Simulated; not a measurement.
**SbPPd: from a guess to a relaxed structure**

Where does this trial cell of SbPPd go when cell and atoms are let free?

Program: an electronic-structure code. Level of theory: DFT PBE, scalar-relativistic, plane waves, PAW. These are calculated values, not measurements.

### 1 The system as given

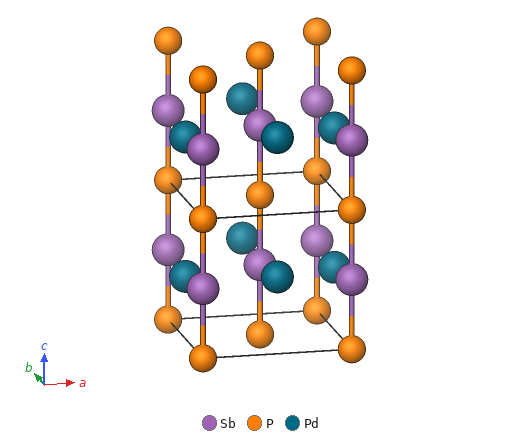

Start, viewed slightly off an axis; antimony purple, phosphorus orange, palladium blue. 1×1×2 cells are drawn. Atoms on the faces are drawn again on the opposite ones.

Coordinates:

```xyz
6
Lattice="5.4135 0.0000 0.0000 0.0000 5.4135 0.0000 0.0000 0.0000 5.1124" Properties=species:S:1:pos:R:3 pbc="T T T"
Sb    0.0000    0.0000    2.5562
Sb    2.7067    2.7067    2.5562
P     0.0000    0.0000    0.0000
P     2.7067    2.7067    0.0000
Pd    0.0000    2.7067    2.2936
Pd    2.7067    0.0000    2.8189
```

The cell is invented: random cell by space group and Wyckoff sites (P4/nmm, No. 129). Lengths come from tabulated atomic sizes and are only a guess.

### 2 A first look at the guess

input.yaml reads:

```yaml
crystal:
  lattice:
    - [5.4134618, 0.0, 0.0]
    - [0.0, 5.4134618, 0.0]
    - [0.0, 0.0, 5.11244497]
  atoms:
    - { symbol: Sb, position: [0.0, 0.0, 0.5] }
    - { symbol: Sb, position: [0.5, 0.5, 0.5] }
    - { symbol: P, position: [0.0, 0.0, 0.0] }
    - { symbol: P, position: [0.5, 0.5, 0.0] }
    - { symbol: Pd, position: [0.0, 0.5, 0.44862828] }
    - { symbol: Pd, position: [0.5, 0.0, 0.55137172] }
basis:
  ecutwfc: 420
kpoints:
  mp_grid: { grid: [4, 4, 4] }
hamiltonian:
  xc: pbe
scf:
  occupations: { method: gaussian, width: 0.1 }
  lower_state_search: "off"
output:
  forces: true
  stress: true
  eigenvalues: true
```

Run with:

```
$ dft run input.yaml --threads 1 --pin off --max-ram 2560MiB --backend cpu --events-out ev --progress --plain --runs-dir out
```

Standard output, shortened:

```text
Warning: RAYON_NUM_THREADS=1 ignored (pool sized by the plan → 1); use --threads N
[...]
Pseudopotentials: kind: paw
Pseudopotential: Sb, paw, valence charge 15, recommended cutoff 420 eV (normal), Sb.paw
Pseudopotential: P, paw, valence charge 5, recommended cutoff 420 eV (normal), P.paw
Pseudopotential: Pd, paw, valence charge 18, recommended cutoff 420 eV (normal), Pd.paw
Functional definition: PBE
[...]
Crystal: 6 atoms, lattice volume = 149.823 Å³
Basis set: ecut = 420 eV, 2941 PW (Γ), exchange–correlation on 80×80×72 points (8 copies of the dense FFT grid, shifted against one another)
Bands: 46, of which v1, the nominal top of the filled ones, is band 38 counted from 1 (37 counted from 0)
Symmetry: 16 space group operations
[...]
SCF converged after 7 iterations
Free energy (F): -28422.648085 eV
[...]
E sigma→0 (E₀):  -28422.635046 eV
Entropy (-TS):   -0.026079 eV (-4.347 meV/atom)
Fermi energy:    8.724612 eV
[...]
--- Forces (eV/Å), atoms counted from 1 ---
  atom   1  Sb     0.00000000     0.00000000    -0.00000000
  atom   2  Sb     0.00000000     0.00000000    -0.00000000
  atom   3  P     -0.00000000     0.00000000     0.00000000
  atom   4  P     -0.00000000     0.00000000     0.00000000
  atom   5  Pd    -0.00000000     0.00000000    -0.43765065
  atom   6  Pd    -0.00000000     0.00000000     0.43765065
[...]
--- Stress (GPa, compression-positive) ---
       -2.181371       0.000000       0.000000
        0.000000      -2.181371       0.000000
        0.000000       0.000000       0.751323
  P = ⅓ Tr σ = -1.2038 GPa (-12.038 kbar)
--- Band table (eV; the first three rows and the last of 18) ---
[...]
```

Wall time 5.1 s (1 thread of AMD EPYC 7B13 (Zen 3), shared host); peak memory 0.5 GiB.

From the probe: pressure -1.2 GPa, largest force 0.44 eV/Å, gap on this mesh none (metal). A guess like this is first relaxed loosely on the coarse mesh.

(Part 1 of 3 ends here.)
